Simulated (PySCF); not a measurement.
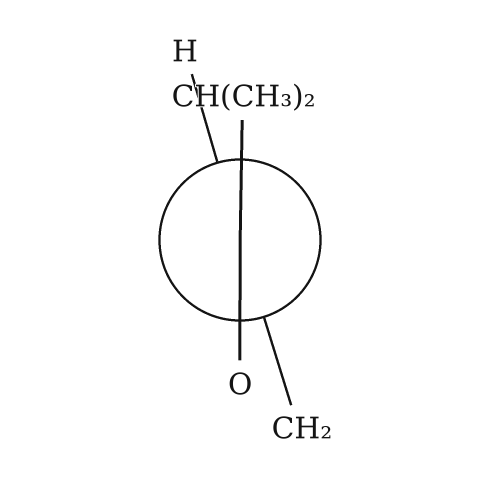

A Newman projection along the C–C bond, carbon in front; angles are drawn as computed, but eclipsed bonds slightly apart. The geometry was computed by an optimisation with PBE0-D3(BJ)/def2-SVP. No frequency run is at hand to confirm it as a minimum.

Which molecule is it?

C6H10O, C=CC(=O)C(C)C

What is the torsion angle from the front O to the back CH2? The sign is positive where the front bond must turn clockwise to cover the back bond.

−2°, synperiplanar (eclipsed).

Run time: the PBE0-D3(BJ)/def2-SVP geometry optimisation behind this (17 atoms in its input) took 49 s of wall time on one thread (processor not recorded).
